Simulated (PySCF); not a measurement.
# C₅H₇F: core binding energies at several levels of theory

How much do the core binding energies of C₅H₇F (`C[C@@]12C[C@@H]1[C@H]2F`) depend on the level of theory, and what does each level cost?

Programs: PySCF 2.14.0, with density-fitted response routines of our own. Each step states its level of theory. These are calculated values for one molecule in the gas phase, unless marked as measured. Atoms count from 0, in the outputs and in this text.

## (1) The starting structure

13 atoms, charge 0, multiplicity 1; geometry from: GFN2-xTB. The atoms were then displaced at random by about 0.01 Å, so the start is not that level's minimum.

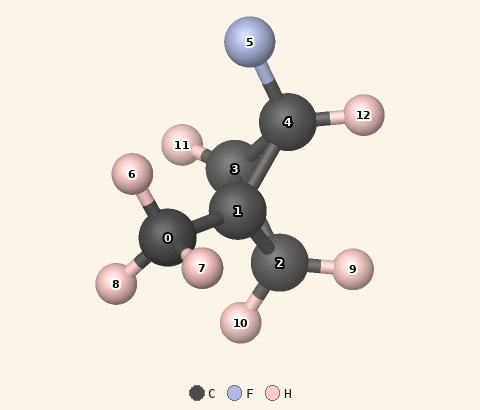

As it starts; carbon dark grey, fluorine light blue, hydrogen pink, atoms numbered.

## (2) Geometry optimisation at PBE0-D3(BJ)/def2-SVP

Job settings and geometry (Å):

```
{"job": {"xc": "PBE0", "basis": "def2-SVP", "d3": "d3bj", "grid": 1, "shake": 0.01, "kind": "geom"}, "charge": 0, "multiplicity": 1}
C      1.426850    -0.681100     0.547030
C      0.163050    -0.152330    -0.104540
C     -1.204730    -0.749600    -0.334200
C     -1.022610     0.594020     0.330140
C     -0.167220     1.167840    -0.721260
F      0.611630     2.243000    -0.353170
H      1.999980     0.177370     0.926570
H      2.030740    -1.197760    -0.181460
H      1.157040    -1.317950     1.386130
H     -1.593720    -0.806840    -1.319640
H     -1.469180    -1.586300     0.311730
H     -1.420860     0.991170     1.258100
H     -0.505160     1.301590    -1.755750
```

Command:

```sh
OMP_NUM_THREADS=1 python probes_run.py task.json out
```

One launch serves the whole session: the jobs run in the order shown.

Log:

```text
step   0  E = -293.97092546  max force = 0.029918
step   1  E = -293.97125310  max force = 0.016686
step   2  E = -293.97394372  max force = 0.007814
step   3  E = -293.97485589  max force = 0.006115
step   4  E = -293.97507378  max force = 0.001905
step   5  E = -293.97513669  max force = 0.001444
step   6  E = -293.97516247  max force = 0.000895
step   7  E = -293.97517731  max force = 0.000646
step   8  E = -293.97518612  max force = 0.000515
step   9  E = -293.97519354  max force = 0.000436
optimisation converged
```

Run time: 45 s. Hardware: 1 thread of Arm Neoverse V2, shared host; peak memory 0.5 GiB.

The steps of the relaxation:

```tsv
step	energy from step 0 (eV)	largest force component (eV/Å)
0	0.0000	1.5384
1	-0.0089	0.8580
2	-0.0821	0.4018
3	-0.1070	0.3144
4	-0.1129	0.0980
5	-0.1146	0.0743
6	-0.1153	0.0460
7	-0.1157	0.0332
8	-0.1159	0.0265
9	-0.1161	0.0224
```

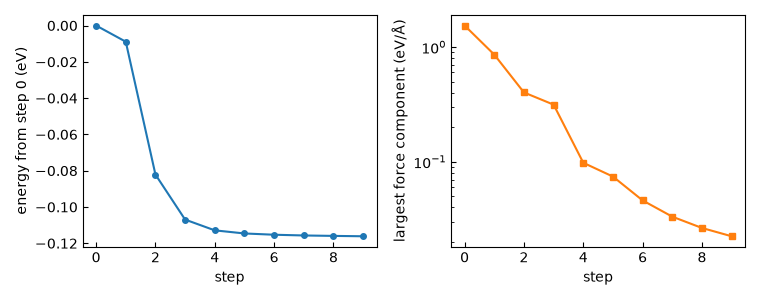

Energy and largest force along the relaxation.

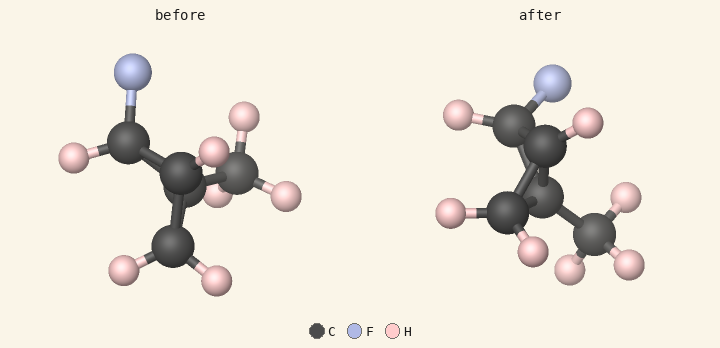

Before and after, at one scale.

Distances of close pairs at the start and the end, largest changes first:

```tsv
bond	before (Å)	after (Å)	change (Å)
C2–H9	1.061	1.101	+0.040
C0–C1	1.517	1.487	-0.030
C1–C3	1.467	1.491	+0.024
C0–H7	1.078	1.102	+0.023
C1–C2	1.510	1.489	-0.021
C2–C3	1.510	1.490	-0.020
C4–F5	1.378	1.358	-0.020
C0–H8	1.087	1.101	+0.013
```

The final coordinates are the input of the step that follows.

```tsv
at the end point	value
point group (found at 0.08 Å tolerance)	C1
rotational constants (GHz, main isotopes)	5.399, 3.730, 2.551
dipole moment (D)	1.46
```

## (3) Core holes by ΔSCF: SCAN, X2C

Job settings and geometry (Å):

```
{"job": {"kind": "xps"}, "charge": 0, "multiplicity": 1}
C      0.629087    -1.458426     0.313140
C      0.046860    -0.182636    -0.180247
C     -1.347397     0.241947    -0.484040
C     -0.518808     1.036495     0.465576
C      0.692904     1.139894    -0.381009
F      1.866451     1.315483     0.278943
H      1.548741    -1.256536     0.882061
H      0.885404    -2.131193    -0.520663
H     -0.077558    -1.987531     0.970790
H     -1.610012     0.654403    -1.470773
H     -2.135141    -0.374573    -0.036784
H     -0.669599     1.320041     1.506567
H      0.702599     1.668674    -1.348023
```

Method: delta-SCF UKS SCAN, pcX-2 on the ionised atom, pcseg-1 elsewhere, spin-free X2C.

Log:

```text
ground state, core basis on atom 0 (C), 150 functions
  cycle   1  E = -294.43668334  |g| = 5.22e-01
  cycle   2  E = -294.39005577  |g| = 7.19e-01
  cycle   3  E = -294.49545464  |g| = 8.09e-02
  cycle   4  E = -294.49649547  |g| = 3.85e-02
  cycle   5  E = -294.49680854  |g| = 8.54e-03
  cycle   6  E = -294.49682262  |g| = 3.52e-03
  cycle   7  E = -294.49682648  |g| = 5.17e-04
  cycle   8  E = -294.49682523  |g| = 2.28e-04
  E(ground) = -294.50362130 Eh
hole in C 1s of atom 0
  cycle   1  E = -283.24607755  |g| = 1.50e+00
  cycle   2  E = -282.55828211  |g| = 1.82e+00
  cycle   3  E = -283.72672548  |g| = 4.08e-01
  cycle   4  E = -283.76751919  |g| = 2.66e-01
  cycle   5  E = -283.80244602  |g| = 4.87e-02
  cycle   6  E = -283.80325594  |g| = 1.80e-02
  cycle   7  E = -283.80340949  |g| = 4.94e-03
  cycle   8  E = -283.80342719  |g| = 1.49e-03
  cycle   9  E = -283.80342805  |g| = 1.35e-03
  cycle  10  E = -283.80342911  |g| = 5.61e-04
  cycle  11  E = -283.80343006  |g| = 1.64e-04
  E(ion) = -283.80918031 Eh   <S^2> = 0.7680   hole on atom = 1.000   binding energy = 291.011 eV
ground state, core basis on atom 1 (C), 150 functions
  cycle   1  E = -294.50060037  |g| = 6.03e-02
  cycle   2  E = -294.50057588  |g| = 2.47e-02
  cycle   3  E = -294.50063890  |g| = 1.89e-02
  cycle   4  E = -294.50072596  |g| = 3.44e-03
  cycle   5  E = -294.50072685  |g| = 5.40e-04
  cycle   6  E = -294.50072723  |g| = 1.02e-04
  E(ground) = -294.50833125 Eh
hole in C 1s of atom 1
  cycle   1  E = -283.22853402  |g| = 1.53e+00
  cycle   2  E = -282.05344431  |g| = 2.19e+00
  cycle   3  E = -283.72490505  |g| = 4.50e-01
  cycle   4  E = -283.78482777  |g| = 2.48e-01
  cycle   5  E = -283.80505292  |g| = 8.03e-02
  cycle   6  E = -283.80718117  |g| = 2.20e-02
  cycle   7  E = -283.80736892  |g| = 1.08e-02
  cycle   8  E = -283.80743611  |g| = 3.44e-03
  cycle   9  E = -283.80744484  |g| = 1.99e-03
  cycle  10  E = -283.80744974  |g| = 7.33e-04
  cycle  11  E = -283.80745045  |g| = 2.78e-04
  E(ion) = -283.81430646 Eh   <S^2> = 0.7768   hole on atom = 1.000   binding energy = 290.999 eV
ground state, core basis on atom 2 (C), 150 functions
  cycle   1  E = -294.49888437  |g| = 5.72e-02
  cycle   2  E = -294.49885490  |g| = 1.90e-02
  cycle   3  E = -294.49882972  |g| = 2.17e-02
  cycle   4  E = -294.49893543  |g| = 3.12e-03
  cycle   5  E = -294.49893930  |g| = 4.15e-04
  E(ground) = -294.50607377 Eh
hole in C 1s of atom 2
  cycle   1  E = -283.23423534  |g| = 1.51e+00
  cycle   2  E = -282.41088086  |g| = 1.93e+00
  cycle   3  E = -283.73265254  |g| = 4.10e-01
  cycle   4  E = -283.77905434  |g| = 2.48e-01
  cycle   5  E = -283.79892484  |g| = 6.96e-02
  cycle   6  E = -283.80032655  |g| = 2.42e-02
  cycle   7  E = -283.80060064  |g| = 5.43e-03
  cycle   8  E = -283.80062096  |g| = 2.16e-03
  cycle   9  E = -283.80062380  |g| = 1.28e-03
  cycle  10  E = -283.80062488  |g| = 5.19e-04
  cycle  11  E = -283.80062501  |g| = 2.00e-04
  E(ion) = -283.80718280 Eh   <S^2> = 0.7699   hole on atom = 1.000   binding energy = 291.132 eV
ground state, core basis on atom 3 (C), 150 functions
  cycle   1  E = -294.50038758  |g| = 5.88e-02
  cycle   2  E = -294.50031890  |g| = 2.54e-02
  cycle   3  E = -294.50031338  |g| = 2.58e-02
  cycle   4  E = -294.50047114  |g| = 3.64e-03
  cycle   5  E = -294.50047451  |g| = 6.48e-04
  cycle   6  E = -294.50047373  |g| = 1.25e-04
  E(ground) = -294.50813599 Eh
hole in C 1s of atom 3
  cycle   1  E = -283.23664745  |g| = 1.52e+00
  cycle   2  E = -282.18117790  |g| = 2.09e+00
  cycle   3  E = -283.73860617  |g| = 4.32e-01
  cycle   4  E = -283.79351997  |g| = 2.47e-01
  cycle   5  E = -283.81231733  |g| = 8.04e-02
  cycle   6  E = -283.81443185  |g| = 2.09e-02
  cycle   7  E = -283.81462038  |g| = 9.27e-03
  cycle   8  E = -283.81466611  |g| = 4.00e-03
  cycle   9  E = -283.81467658  |g| = 1.68e-03
  cycle  10  E = -283.81467973  |g| = 6.75e-04
  cycle  11  E = -283.81468012  |g| = 1.78e-04
  E(ion) = -283.82119842 Eh   <S^2> = 0.7738   hole on atom = 1.000   binding energy = 290.806 eV
ground state, core basis on atom 4 (C), 150 functions
  cycle   1  E = -294.50336119  |g| = 5.81e-02
  cycle   2  E = -294.50330858  |g| = 2.27e-02
  cycle   3  E = -294.50325911  |g| = 2.68e-02
  cycle   4  E = -294.50342952  |g| = 2.88e-03
  cycle   5  E = -294.50343165  |g| = 7.27e-04
  cycle   6  E = -294.50343030  |g| = 8.40e-05
  E(ground) = -294.51007460 Eh
hole in C 1s of atom 4
  cycle   1  E = -283.17060502  |g| = 1.51e+00
  cycle   2  E = -281.18721891  |g| = 2.49e+00
  cycle   3  E = -283.58352412  |g| = 5.75e-01
  cycle   4  E = -283.66074653  |g| = 4.37e-01
  cycle   5  E = -283.72809337  |g| = 1.03e-01
  cycle   6  E = -283.73144076  |g| = 3.01e-02
  cycle   7  E = -283.73186689  |g| = 6.81e-03
  cycle   8  E = -283.73189694  |g| = 2.58e-03
  cycle   9  E = -283.73190066  |g| = 2.17e-03
  cycle  10  E = -283.73190313  |g| = 9.32e-04
  cycle  11  E = -283.73190337  |g| = 3.75e-04
  E(ion) = -283.73893326 Eh   <S^2> = 0.7716   hole on atom = 1.000   binding energy = 293.098 eV
ground state, core basis on atom 5 (F), 150 functions
  cycle   1  E = -294.54280098  |g| = 1.18e-01
  cycle   2  E = -294.54239791  |g| = 6.40e-02
  cycle   3  E = -294.54238700  |g| = 6.53e-02
  cycle   4  E = -294.54300456  |g| = 3.84e-03
  cycle   5  E = -294.54300772  |g| = 4.91e-04
  E(ground) = -294.55191574 Eh
hole in F 1s of atom 5
  cycle   1  E = -268.19553817  |g| = 2.58e+00
  cycle   2  E = -267.55013941  |g| = 2.39e+00
  cycle   3  E = -268.82420857  |g| = 7.29e-01
  cycle   4  E = -269.01588863  |g| = 3.83e-01
  cycle   5  E = -269.08498436  |g| = 5.62e-02
  cycle   6  E = -269.08620283  |g| = 1.93e-02
  cycle   7  E = -269.08635697  |g| = 8.30e-03
  cycle   8  E = -269.08638792  |g| = 3.26e-03
  cycle   9  E = -269.08639193  |g| = 8.90e-04
  cycle  10  E = -269.08639292  |g| = 2.70e-04
  E(ion) = -269.10121549 Eh   <S^2> = 0.7569   hole on atom = 1.000   binding energy = 692.549 eV
```

It took 42 s on 1 thread of Arm Neoverse V2, shared host; peak memory 0.53 GiB.

The holes in one table. −ε is the ground-state orbital energy:

```tsv
hole	stands for	environment	ΔSCF (eV)	−ε (eV)	⟨S²⟩
C1s on C0	C0	methyl carbon	291.01	273.8	0.768
C1s on C1	C1	three-membered-ring carbon	291.00	274.4	0.777
C1s on C2	C2	three-membered-ring carbon	291.13	274.2	0.770
C1s on C3	C3	three-membered-ring carbon	290.81	274.2	0.774
C1s on C4	C4	three-membered-ring carbon bearing a halogen	293.10	276.0	0.772
F1s on F5	F5	fluorine on an sp3 carbon	692.55	666.6	0.757
```

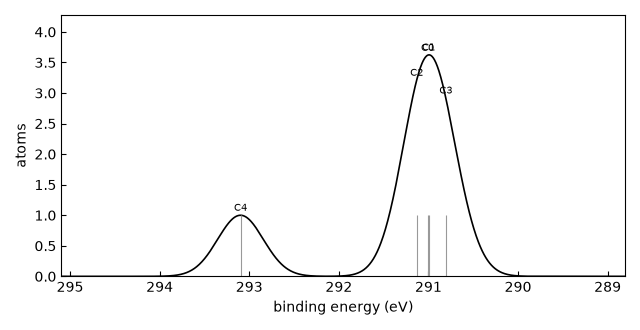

The C1s photoelectron lines, weighted by the number of atoms. Lines are broadened to a width of 0.60 eV (Gaussian).

## (4) X-ray photoelectron lines: B3LYP, X2C

Settings changed since step 3:

```diff
@@ -1,2 +1,2 @@
-{"job": {"kind": "xps"}, "charge": 0, "multiplicity": 1}
+{"job": {"kind": "xps", "xc": "B3LYP"}, "charge": 0, "multiplicity": 1}
 C      0.629087    -1.458426     0.313140
```

Method: delta-SCF UKS B3LYP, pcX-2 on the ionised atom, pcseg-1 elsewhere, spin-free X2C.

Log:

```text
ground state, core basis on atom 0 (C), 150 functions
  cycle   1  E = -294.57639703  |g| = 4.80e-01
  cycle   2  E = -294.54855197  |g| = 6.37e-01
  cycle   3  E = -294.62405715  |g| = 6.10e-02
  cycle   4  E = -294.62463281  |g| = 2.95e-02
  cycle   5  E = -294.62482101  |g| = 5.57e-03
  cycle   6  E = -294.62482715  |g| = 2.26e-03
  cycle   7  E = -294.62482758  |g| = 2.64e-04
  E(ground) = -294.62466870 Eh
hole in C 1s of atom 0
  cycle   1  E = -283.37757427  |g| = 1.51e+00
  cycle   2  E = -282.86909421  |g| = 1.72e+00
  cycle   3  E = -283.88085496  |g| = 3.20e-01
  cycle   4  E = -283.90904950  |g| = 1.90e-01
  cycle   5  E = -283.92630215  |g| = 2.69e-02
  cycle   6  E = -283.92658859  |g| = 9.66e-03
  cycle   7  E = -283.92663504  |g| = 1.63e-03
  cycle   8  E = -283.92663835  |g| = 7.13e-04
  cycle   9  E = -283.92663859  |g| = 5.37e-04
  cycle  10  E = -283.92663845  |g| = 1.25e-04
  E(ion) = -283.92651759 Eh   <S^2> = 0.7596   hole on atom = 1.000   binding energy = 291.112 eV
ground state, core basis on atom 1 (C), 150 functions
  cycle   1  E = -294.62757660  |g| = 4.41e-02
  cycle   2  E = -294.62750118  |g| = 2.57e-02
  cycle   3  E = -294.62756856  |g| = 1.93e-02
  cycle   4  E = -294.62765291  |g| = 2.57e-03
  cycle   5  E = -294.62765487  |g| = 2.51e-04
  E(ground) = -294.62760591 Eh
hole in C 1s of atom 1
  cycle   1  E = -283.35932767  |g| = 1.54e+00
  cycle   2  E = -282.40902569  |g| = 2.08e+00
  cycle   3  E = -283.87802954  |g| = 3.57e-01
  cycle   4  E = -283.91911114  |g| = 1.70e-01
  cycle   5  E = -283.92937229  |g| = 4.65e-02
  cycle   6  E = -283.93015689  |g| = 9.79e-03
  cycle   7  E = -283.93019907  |g| = 3.27e-03
  cycle   8  E = -283.93020507  |g| = 1.35e-03
  cycle   9  E = -283.93020701  |g| = 5.98e-04
  cycle  10  E = -283.93020696  |g| = 1.56e-04
  E(ion) = -283.93020540 Eh   <S^2> = 0.7622   hole on atom = 1.000   binding energy = 291.091 eV
ground state, core basis on atom 2 (C), 150 functions
  cycle   1  E = -294.62637019  |g| = 4.45e-02
  cycle   2  E = -294.62629471  |g| = 2.62e-02
  cycle   3  E = -294.62637739  |g| = 1.78e-02
  cycle   4  E = -294.62645009  |g| = 2.22e-03
  cycle   5  E = -294.62645082  |g| = 2.52e-04
  E(ground) = -294.62642113 Eh
hole in C 1s of atom 2
  cycle   1  E = -283.36493473  |g| = 1.52e+00
  cycle   2  E = -282.74594850  |g| = 1.82e+00
  cycle   3  E = -283.88430078  |g| = 3.10e-01
  cycle   4  E = -283.91608571  |g| = 1.42e-01
  cycle   5  E = -283.92312351  |g| = 3.56e-02
  cycle   6  E = -283.92350026  |g| = 1.24e-02
  cycle   7  E = -283.92357043  |g| = 1.90e-03
  cycle   8  E = -283.92357434  |g| = 7.92e-04
  cycle   9  E = -283.92357464  |g| = 4.46e-04
  E(ion) = -283.92357581 Eh   <S^2> = 0.7603   hole on atom = 1.000   binding energy = 291.239 eV
ground state, core basis on atom 3 (C), 150 functions
  cycle   1  E = -294.62774364  |g| = 4.32e-02
  cycle   2  E = -294.62769878  |g| = 2.11e-02
  cycle   3  E = -294.62772062  |g| = 1.85e-02
  cycle   4  E = -294.62779793  |g| = 1.79e-03
  cycle   5  E = -294.62779834  |g| = 3.05e-04
  E(ground) = -294.62763957 Eh
hole in C 1s of atom 3
  cycle   1  E = -283.36693460  |g| = 1.53e+00
  cycle   2  E = -282.52553527  |g| = 1.99e+00
  cycle   3  E = -283.88962522  |g| = 3.40e-01
  cycle   4  E = -283.92684508  |g| = 1.65e-01
  cycle   5  E = -283.93602647  |g| = 4.53e-02
  cycle   6  E = -283.93673877  |g| = 1.06e-02
  cycle   7  E = -283.93679139  |g| = 2.86e-03
  cycle   8  E = -283.93679632  |g| = 1.51e-03
  cycle   9  E = -283.93679830  |g| = 5.56e-04
  cycle  10  E = -283.93679779  |g| = 1.38e-04
  E(ion) = -283.93668677 Eh   <S^2> = 0.7617   hole on atom = 1.000   binding energy = 290.916 eV
ground state, core basis on atom 4 (C), 150 functions
  cycle   1  E = -294.63030450  |g| = 4.69e-02
  cycle   2  E = -294.63020754  |g| = 3.33e-02
  cycle   3  E = -294.63036832  |g| = 1.71e-02
  cycle   4  E = -294.63042189  |g| = 2.42e-03
  cycle   5  E = -294.63042455  |g| = 3.50e-04
  E(ground) = -294.63012970 Eh
hole in C 1s of atom 4
  cycle   1  E = -283.30049435  |g| = 1.52e+00
  cycle   2  E = -282.27509606  |g| = 2.12e+00
  cycle   3  E = -283.80617060  |g| = 3.43e-01
  cycle   4  E = -283.84708769  |g| = 1.35e-01
  cycle   5  E = -283.85521092  |g| = 3.36e-02
  cycle   6  E = -283.85576088  |g| = 7.45e-03
  cycle   7  E = -283.85578333  |g| = 3.41e-03
  cycle   8  E = -283.85579019  |g| = 1.14e-03
  cycle   9  E = -283.85579229  |g| = 5.67e-04
  cycle  10  E = -283.85579195  |g| = 1.72e-04
  E(ion) = -283.85553190 Eh   <S^2> = 0.7615   hole on atom = 1.000   binding energy = 293.192 eV
ground state, core basis on atom 5 (F), 150 functions
  cycle   1  E = -294.67621004  |g| = 8.46e-02
  cycle   2  E = -294.67592447  |g| = 5.79e-02
  cycle   3  E = -294.67619384  |g| = 3.85e-02
  cycle   4  E = -294.67640384  |g| = 9.26e-04
  cycle   5  E = -294.67640416  |g| = 4.63e-04
  E(ground) = -294.67630423 Eh
hole in F 1s of atom 5
  cycle   1  E = -268.33869074  |g| = 2.60e+00
  cycle   2  E = -268.16380026  |g| = 2.21e+00
  cycle   3  E = -269.15382120  |g| = 4.52e-01
  cycle   4  E = -269.19430552  |g| = 2.97e-01
  cycle   5  E = -269.23668859  |g| = 2.49e-02
  cycle   6  E = -269.23694883  |g| = 5.75e-03
  cycle   7  E = -269.23696132  |g| = 3.12e-03
  cycle   8  E = -269.23696531  |g| = 7.17e-04
  cycle   9  E = -269.23696606  |g| = 2.01e-04
  E(ion) = -269.23683493 Eh   <S^2> = 0.7548   hole on atom = 1.000   binding energy = 692.243 eV
```

Run time: 43 s. Hardware: 1 thread of Arm Neoverse V2, shared host; peak memory 0.61 GiB.

Binding energies by hole, beside the orbital energy of the ground state; the difference holds orbital relaxation and, for a density functional, its self-interaction error:

```tsv
hole	stands for	environment	ΔSCF (eV)	−ε (eV)	⟨S²⟩
C1s on C0	C0	methyl carbon	291.11	277.1	0.760
C1s on C1	C1	three-membered-ring carbon	291.09	277.7	0.762
C1s on C2	C2	three-membered-ring carbon	291.24	277.5	0.760
C1s on C3	C3	three-membered-ring carbon	290.92	277.5	0.762
C1s on C4	C4	three-membered-ring carbon bearing a halogen	293.19	279.4	0.761
F1s on F5	F5	fluorine on an sp3 carbon	692.24	672.0	0.755
```

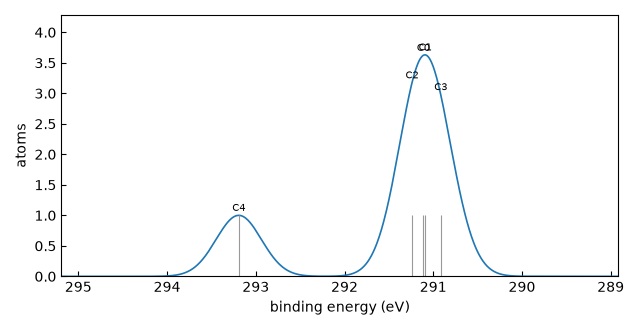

The C1s photoelectron lines, weighted by the number of atoms. Lines are broadened to a width of 0.60 eV (Gaussian).

(Part 1 of 4 ends here.)
